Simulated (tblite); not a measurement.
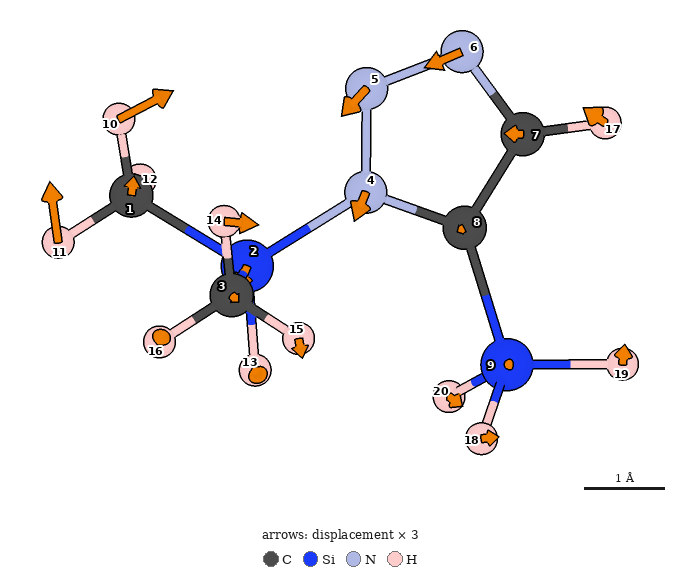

A relaxation of C₄H₁₁N₃Si₂. The starting structure is drawn; orange arrows show the displacements, 3 times their true length. The two geometries are superimposed by the best rigid fit.

A ball-and-stick model, seen at a tilt.

The calculation used GFN2-xTB geometry optimisation, gas phase (tblite). 

Question: Atoms of which element are displaced furthest, and by how much?

Answer: Hydrogen: up to 0.28 Å, against 0.18 Å for nitrogen.

Question: Describe the change and its energy.

Answer: The largest moves after the best rigid fit, 0.28 Å, are those of H10 and H11. Largest moves by element: H 0.28 Å, N 0.18 Å, Si 0.13 Å, C 0.09 Å. Among the contacts that change: C1–Si2 1.841 → 1.892 Å, N5–N6 1.318 → 1.275 Å, N4–C8 1.394 → 1.361 Å, Si2–C3 1.867 → 1.897 Å. Bond angles that change, for instance: C3–Si2–H13 106.7° → 112.6°, C1–Si2–H13 108.0° → 113.7°, C1–Si2–N4 111.0° → 105.7°. Over 78 geometry steps the energy falls by 0.231 eV.
